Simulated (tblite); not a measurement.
# Molecular dynamics of SiH$_{4}$S

- system: SiH$_{4}$S, SMILES [SiH3]S
- method: GFN2-xTB Langevin dynamics, gas phase (tblite 0.8.0)

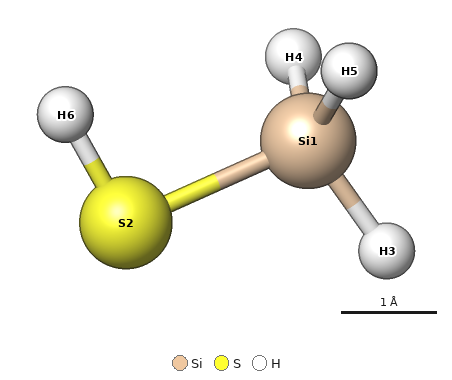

Figure 1. The structure as given in the input (ball-and-stick view, seen at a tilt; atoms are numbered from 1 in the order of the input).

## Results in brief

```json
{"quantity": "outcome", "value": "finished"}
{"quantity": "mean temperature over the second half", "value": "600 K"}
{"quantity": "trajectory", "value": "25 frames kept, 12150 fs"}
{"quantity": "hardware", "value": "1 CPU thread, shared host"}
{"quantity": "wall time", "value": "30 s"}
{"quantity": "peak memory", "value": "0.31 GiB"}
```

## The input
```
{"job": {"dt": 1.5, "steps": 8000, "equilibration": 100, "friction": 0.005, "h_mass": 4.0, "temperature": 600, "xc": "GFN2-xTB", "basis": "xTB", "kind": "md"}, "charge": 0, "multiplicity": 1}
Si    -0.573769     0.041192    -0.074730
S      1.409029    -0.742284    -0.328545
H     -1.392059    -0.870313    -0.852237
H     -0.883032     0.017386     1.349111
H     -0.581900     1.402900    -0.593570
H      2.034221     0.159080     0.413673
```

The first line tells a small driver script what to run in tblite; the rest is the geometry in Å.

Launched with:
```bash
OMP_NUM_THREADS=1 python <driver script> task.json out
```

## Output
```
t/fs     T/K   E - E0/eV
     0.0    440.0    -0.0000
   505.5    690.0     0.1538
  1012.5    573.6     0.4395
  1518.0    589.0     0.1878
  2025.0    747.2     0.1189
  2530.5    721.1     0.4398
  3037.5    399.2     0.1197
  3543.0    403.1     0.2739
  4050.0    321.4     0.2140
  4555.5    302.1     0.2967
  5062.5    426.8     0.2866
  5568.0    669.8     0.5835
  6075.0    592.7     0.4144
  6580.5    784.0     0.2363
  7087.5    316.1     0.1636
  7593.0    749.7     0.2849
  8100.0    530.9     0.3799
  8605.5    849.7     0.3034
  9112.5    302.0     0.4527
  9618.0    729.0     0.4401
 10125.0    292.9     0.4192
 10630.5    764.9     0.2324
 11137.5    531.3     0.2602
 11643.0    576.8     0.3624
 12150.0    782.4     0.4176
```

## Trajectory as extended XYZ (Å, eV, eV/Å), 25 frames, from step=0 to step=8100
```
6
Properties=species:S:1:pos:R:3:forces:R:3 step=0 time_fs=0.0 energy=-191.53570 temperature=440.0
Si   -0.5738    0.0412   -0.0747    0.0000   0.0010  -0.0030
S     1.4090   -0.7423   -0.3285    0.0000  -0.0010   0.0020
H    -1.3921   -0.8703   -0.8522   -0.0010   0.0000   0.0000
H    -0.8830    0.0174    1.3491    0.0020   0.0000  -0.0010
H    -0.5819    1.4029   -0.5936    0.0000   0.0000   0.0010
H     2.0342    0.1591    0.4137    0.0000   0.0010   0.0000
6
Properties=species:S:1:pos:R:3:forces:R:3 step=337 time_fs=505.5 energy=-191.38189 temperature=690.0
Si    0.0671   -0.9864    0.0722   -0.0940   0.1810  -0.3660
S     1.3315    0.2948   -1.1064   -0.1440   0.3560   0.4570
H     0.4311   -1.3044    1.4368    0.0350   0.4170   0.2950
H    -1.2416   -0.3939   -0.1900    0.0260  -0.1380   0.2690
H     0.3429   -2.1902   -0.6302   -0.0840  -0.7780  -0.4660
H     0.7281    1.3985   -0.6570    0.2610  -0.0380  -0.1900
6
Properties=species:S:1:pos:R:3:forces:R:3 step=675 time_fs=1012.5 energy=-191.09616 temperature=573.6
Si   -1.0368   -1.7205   -1.6089   -1.7460   0.8180   0.5360
S     0.1351   -0.0360   -0.9605   -0.0130  -0.1140  -0.0970
H    -2.5477   -1.7143   -1.1139    1.4030   0.3660  -0.5140
H    -0.7528   -1.2180   -2.9107   -0.3140  -0.4630  -1.0070
H    -0.6898   -3.0307   -1.1857    0.6620  -0.6090   0.1820
H     0.0173   -0.2019    0.3132    0.0080   0.0030   0.9010
6
Properties=species:S:1:pos:R:3:forces:R:3 step=1012 time_fs=1518.0 energy=-191.34792 temperature=589.0
Si   -0.2626   -2.6851   -1.9851   -1.2800  -0.3570  -0.5110
S     0.8552   -1.3339   -3.1689    0.4320   0.6530  -0.2310
H    -1.5939   -2.0405   -1.8445    0.3180  -0.2250   0.1110
H    -0.5128   -3.9561   -2.7382    0.4470   0.6380   0.4780
H     0.5127   -2.5351   -0.7915    0.1070  -0.4630   0.6260
H     1.0672   -0.4806   -2.1452   -0.0230  -0.2450  -0.4730
6
Properties=species:S:1:pos:R:3:forces:R:3 step=1350 time_fs=2025.0 energy=-191.41678 temperature=747.2
Si    0.0131   -1.8884   -4.6076   -0.9560   0.2750   0.6700
S     0.7659   -1.3519   -2.6067   -0.0090  -0.2210  -0.6920
H     1.0580   -2.0171   -5.5678    0.6640  -0.1820  -0.0910
H    -0.8849   -3.0519   -4.5140    0.3470   0.1130   0.1460
H    -0.8217   -0.7804   -5.0789    0.0220   0.0600   0.1760
H    -0.3188   -1.5405   -1.8667   -0.0690  -0.0450  -0.2090
6
Properties=species:S:1:pos:R:3:forces:R:3 step=1687 time_fs=2530.5 energy=-191.09594 temperature=721.1
Si    0.2313    0.0878   -1.2883   -0.0650  -0.0410  -1.3030
S     0.1466   -2.0304   -0.8674   -0.1760  -0.7290   0.4650
H     0.3861   -0.0620   -2.8298    0.1070   0.4640   1.2500
H    -0.9955    0.9148   -1.1045    0.4470  -0.4560   0.1440
H     1.3642    0.4819   -0.3792   -0.6990  -0.2900  -0.6700
H    -0.7513   -2.8125   -1.5517    0.3860   1.0510   0.1140
6
Properties=species:S:1:pos:R:3:forces:R:3 step=2025 time_fs=3037.5 energy=-191.41604 temperature=399.2
Si    0.8664   -0.8843   -0.4910   -1.1790   0.6490  -0.0910
S     2.3857   -2.2516   -0.0667    0.8620  -0.9310   0.1440
H     1.5983    0.1524   -1.2189   -0.0810  -0.0020   0.3720
H    -0.1474   -1.3881   -1.4174    0.1140  -0.1830   0.0260
H     0.1474   -0.6421    0.7878    0.3530   0.1490  -0.4110
H     1.7332   -3.3932    0.1689   -0.0690   0.3190  -0.0400
6
Properties=species:S:1:pos:R:3:forces:R:3 step=2362 time_fs=3543.0 energy=-191.26180 temperature=403.1
Si    0.8654   -2.1664    0.6094    0.4090   0.4080  -0.7130
S     2.8815   -2.7596    1.0747    0.1150  -0.3720   0.2740
H     0.9982   -0.6998    0.4153   -0.2690  -0.3480   0.5700
H     0.4564   -2.5547   -0.7243    0.0610  -0.2230  -0.4220
H     0.1036   -3.0881    1.4339    0.0540   0.3840   0.4000
H     3.7129   -2.0855    0.2894   -0.3700   0.1510  -0.1090
6
Properties=species:S:1:pos:R:3:forces:R:3 step=2700 time_fs=4050.0 energy=-191.32171 temperature=321.4
Si    0.9314   -3.6598    1.1970   -0.0320   1.0690  -1.3890
S     2.1386   -1.9791    1.8167   -0.0350  -0.2900   0.2580
H     1.4866   -4.9472    1.5640   -0.0920   0.0030   0.1310
H    -0.3697   -3.1733    1.6732    0.0920  -0.5090   0.0380
H     1.0033   -3.3248   -0.2742   -0.1270  -0.5950   0.6970
H     1.3682   -1.8592    2.8792    0.1940   0.3220   0.2660
6
Properties=species:S:1:pos:R:3:forces:R:3 step=3037 time_fs=4555.5 energy=-191.23903 temperature=302.1
Si    1.7040   -3.2442    2.0556   -0.6480  -0.4590   2.6840
S     0.9473   -1.3157    1.6848   -0.6870   0.2060   0.7140
H     2.9849   -3.2087    2.7922   -0.3350   0.2150  -0.0720
H     0.5646   -3.8584    2.8381    0.7330   0.3870  -0.2900
H     1.9266   -4.1167    1.0047    0.2030  -0.8300  -1.7630
H     1.6807   -1.2733    0.6482    0.7340   0.4810  -1.2740
6
Properties=species:S:1:pos:R:3:forces:R:3 step=3375 time_fs=5062.5 energy=-191.24906 temperature=426.8
Si    0.7410   -2.2391    2.6699   -0.6720  -1.4960  -1.2420
S     0.3350   -3.3410    0.6847    0.6210   0.3850   1.1800
H     1.9841   -1.5877    2.4290    0.5370   0.4730  -0.0280
H    -0.3866   -1.4157    3.0746    0.0670  -0.0850  -0.1260
H     0.9206   -3.5139    3.3588   -0.0140   0.2620   0.4440
H     1.2951   -4.2676    0.9491   -0.5390   0.4610  -0.2280
6
Properties=species:S:1:pos:R:3:forces:R:3 step=3712 time_fs=5568.0 energy=-190.95215 temperature=669.8
Si    3.0784   -2.4310    1.2735   -0.0660   0.8810   2.6650
S     1.8162   -3.3290   -0.1287    0.7650   0.6300  -2.1070
H     2.3474   -1.1197    1.4807    0.4220  -0.6990   0.1690
H     3.2262   -3.2057    2.7587   -0.2190   0.7910  -2.0230
H     4.3166   -2.0694    0.6309    0.2450  -0.2860  -0.1090
H     1.1265   -4.1106    0.5535   -1.1460  -1.3170   1.4060
6
Properties=species:S:1:pos:R:3:forces:R:3 step=4050 time_fs=6075.0 energy=-191.12126 temperature=592.7
Si    4.2336   -3.5284   -0.0461    1.3540  -1.5300  -0.1070
S     3.1563   -5.4148   -0.6793    1.0120   0.1980   1.4570
H     3.5946   -2.4115   -0.7004   -0.0880  -0.0220  -0.1520
H     4.3459   -3.2844    1.4423   -0.2080  -0.3220  -0.8520
H     5.6600   -3.9903   -0.6092   -1.3850   0.7480   0.6210
H     3.8321   -6.2695    0.2215   -0.6840   0.9290  -0.9660
6
Properties=species:S:1:pos:R:3:forces:R:3 step=4387 time_fs=6580.5 energy=-191.29940 temperature=784.0
Si    5.9063   -3.1013   -1.2211   -1.0790  -1.3340  -0.4190
S     3.7808   -3.8856   -1.3798    0.5390   2.0390  -0.0160
H     5.7535   -1.9592   -0.3885    0.0170   0.5190   0.5290
H     6.5245   -4.3255   -0.7096    0.0240   0.2920   0.0390
H     6.4915   -2.7242   -2.5003   -0.1190  -0.0180  -0.1030
H     3.1823   -2.5935   -1.3779    0.6170  -1.4970  -0.0290
6
Properties=species:S:1:pos:R:3:forces:R:3 step=4725 time_fs=7087.5 energy=-191.37212 temperature=316.1
Si    5.5317   -4.5408   -1.4858    0.7460   0.7420  -1.1050
S     3.6573   -4.3217   -2.5285    0.0690  -0.9340  -0.3170
H     5.3174   -5.4081   -0.3907   -0.1210  -0.6900   0.6490
H     6.4471   -4.9551   -2.5732   -0.2230  -0.1870   0.3530
H     6.1386   -3.2879   -1.0188   -0.4460  -0.0290  -0.0530
H     3.6825   -5.5986   -3.0841   -0.0250   1.0980   0.4740
6
Properties=species:S:1:pos:R:3:forces:R:3 step=5062 time_fs=7593.0 energy=-191.25078 temperature=749.7
Si    4.3975   -6.1410   -0.7347    1.3870   1.3770   1.0300
S     4.4659   -4.3886   -1.9534   -0.3940   0.5090  -0.7790
H     5.1449   -7.2275   -1.2616    0.1320  -0.5630  -0.5620
H     5.3113   -5.5094    0.2819   -0.5410  -0.6610   0.0270
H     3.0584   -6.3335   -0.3416   -0.9160  -0.2460   0.2450
H     3.3048   -3.7571   -1.6968    0.3320  -0.4150   0.0390
6
Properties=species:S:1:pos:R:3:forces:R:3 step=5400 time_fs=8100.0 energy=-191.15576 temperature=530.9
Si    4.1888   -4.5218   -0.6682   -0.4370  -0.4430  -0.2230
S     3.9295   -4.1435   -2.7848    0.5490   0.7230   0.2310
H     3.7738   -5.8911   -0.3634   -0.0230   0.2990  -0.0920
H     5.5684   -4.2955   -0.8441    1.4250  -0.1980   0.5560
H     3.7786   -3.5113    0.2813   -0.4690   0.1390   0.0270
H     5.0842   -3.3801   -2.7267   -1.0460  -0.5200  -0.4980
6
Properties=species:S:1:pos:R:3:forces:R:3 step=5737 time_fs=8605.5 energy=-191.23232 temperature=849.7
Si    4.5639   -3.8419   -0.6839   -0.1690  -0.6170   1.8790
S     4.8814   -3.7991   -2.7439   -1.0340   0.7520  -1.7180
H     5.8667   -3.3539   -0.0881   -0.8920  -0.1850  -0.3170
H     3.3103   -3.0965   -0.2143    1.0300  -0.5380  -0.4920
H     4.4723   -5.3536   -0.4733   -0.0810   1.0410   0.1440
H     3.6404   -3.3328   -3.2002    1.1460  -0.4520   0.5040
6
Properties=species:S:1:pos:R:3:forces:R:3 step=6075 time_fs=9112.5 energy=-191.08295 temperature=302.0
Si    5.7458   -3.6680   -1.3762    0.0760   2.0100   1.7310
S     6.1684   -3.5840   -3.4413    0.0320  -0.3380  -0.6370
H     5.7133   -2.0916   -1.0489   -0.1790  -1.5350  -0.1700
H     4.3867   -4.2174   -1.0056    1.0990   0.0970  -0.3940
H     7.0847   -3.9985   -0.7276   -1.0750  -0.2560  -0.3670
H     7.4710   -3.7155   -3.2554    0.0470   0.0220  -0.1640
6
Properties=species:S:1:pos:R:3:forces:R:3 step=6412 time_fs=9618.0 energy=-191.09560 temperature=729.0
Si    5.5308   -3.2385   -3.3203   -1.5750  -0.0520  -0.4470
S     6.4890   -4.4741   -4.8290    1.8070   1.4750   0.3540
H     4.4813   -2.1500   -3.5599    0.7890  -0.6890  -0.3170
H     4.7793   -4.3602   -2.8115   -0.2800  -0.0760   0.5560
H     6.5263   -2.6344   -2.5048    0.6580   0.0310   0.1810
H     5.6585   -5.2403   -5.4033   -1.3990  -0.6880  -0.3280
6
Properties=species:S:1:pos:R:3:forces:R:3 step=6750 time_fs=10125.0 energy=-191.11654 temperature=292.9
Si    6.5731   -2.7714   -4.5781    2.3750   1.2410  -2.1680
S     8.4670   -3.9504   -4.4953   -0.8090   0.8120  -0.0020
H     6.2179   -3.1654   -5.9512   -0.0400   0.5080   0.1330
H     5.8118   -3.5659   -3.7785   -1.6860  -1.1560   1.9100
H     6.8634   -1.2990   -4.2537   -0.3040  -1.2260  -0.2410
H     8.5391   -3.4917   -3.2675    0.4640  -0.1800   0.3680
6
Properties=species:S:1:pos:R:3:forces:R:3 step=7087 time_fs=10630.5 energy=-191.30334 temperature=764.9
Si    6.7496   -2.5582   -4.4375    0.2000   0.9150   0.2200
S     8.3377   -2.9153   -5.8549    0.6860  -0.5870   0.5280
H     5.6346   -2.2035   -5.3280    0.1370   0.0220   0.3200
H     6.4212   -3.7175   -3.5815    0.2520   0.2840  -0.3710
H     7.3965   -1.4172   -3.6331   -0.7050  -0.8640  -0.5160
H     8.0043   -2.5108   -7.0518   -0.5690   0.2300  -0.1820
6
Properties=species:S:1:pos:R:3:forces:R:3 step=7425 time_fs=11137.5 energy=-191.27546 temperature=531.3
Si    6.2446   -1.6638   -7.3196   -1.4690  -0.1790  -0.7080
S     6.7016   -3.8015   -7.5618   -0.4830   0.5600   0.2810
H     5.0896   -1.0348   -8.1536    0.9910  -0.7170   0.2670
H     5.6167   -1.4796   -6.0249    0.3900  -0.1280   0.3550
H     7.5146   -1.1763   -7.7407    0.4620   0.4120   0.0070
H     5.8857   -4.2565   -6.6084    0.1090   0.0520  -0.2020
6
Properties=species:S:1:pos:R:3:forces:R:3 step=7762 time_fs=11643.0 energy=-191.17334 temperature=576.8
Si    6.6297   -3.6497   -8.0896   -0.1890   0.1780  -2.3280
S     5.1407   -2.1272   -7.6335   -0.0440  -0.1290   0.1790
H     7.5674   -2.8078   -8.9957   -0.5670  -0.8390   0.9110
H     7.0182   -4.1413   -6.8122    0.3270  -0.2190   0.4850
H     6.0849   -4.8122   -9.0510    0.4000   1.2690   1.1550
H     5.3587   -1.8702   -6.3306    0.0730  -0.2610  -0.4020
6
Properties=species:S:1:pos:R:3:forces:R:3 step=8100 time_fs=12150.0 energy=-191.11814 temperature=782.4
Si    6.7592   -4.3028   -8.2839   -0.8380  -1.3330   2.2280
S     5.3019   -2.9766   -7.3473    0.3370   0.2010  -0.6030
H     7.2754   -3.2596   -9.0628    0.8740   0.4690  -0.8980
H     7.4748   -4.8188   -6.9351   -0.4610   0.4460  -1.6570
H     5.9803   -5.4581   -8.8818    0.6290   0.7380   0.2280
H     4.8784   -3.9384   -6.6101   -0.5400  -0.5210   0.7020
```

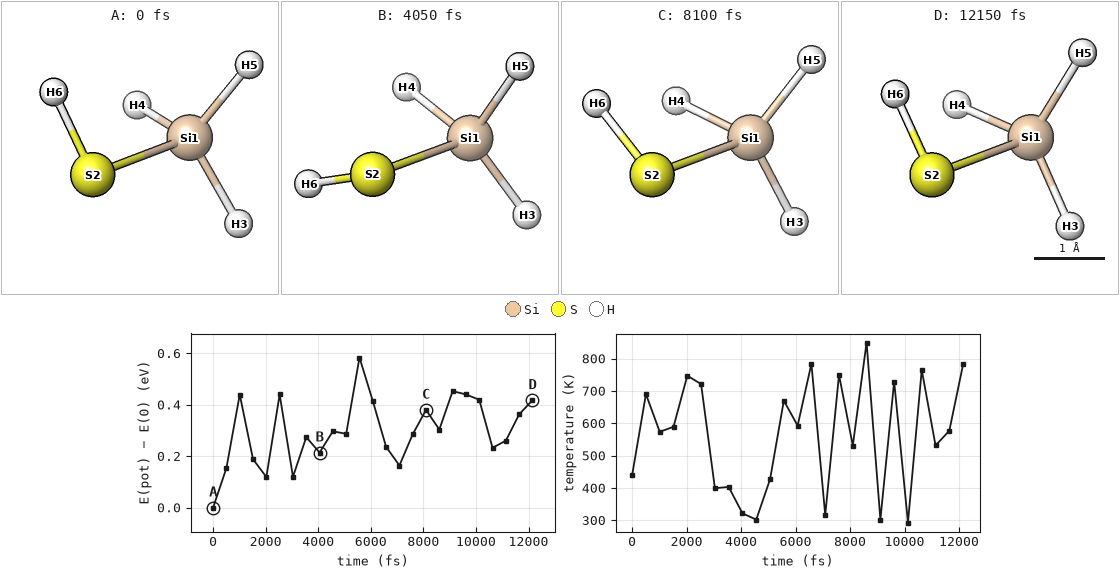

Figure 2. Frames of the molecular dynamics (ball-and-stick, seen at a tilt) above the curves, on which the letters mark them. The trajectory kept here has 25 frames over 12150 fs. The temperature starts at 440 K, ranges from 293 to 850 K and averages 600 K over the second half. The potential energy ends 0.418 eV above its first value. After an unweighted best fit of the last frame on the first, the root-mean-square displacement is 0.16 Å.

Hardware used: one thread of Intel Xeon at 2.6 GHz. The machine was shared with other jobs.
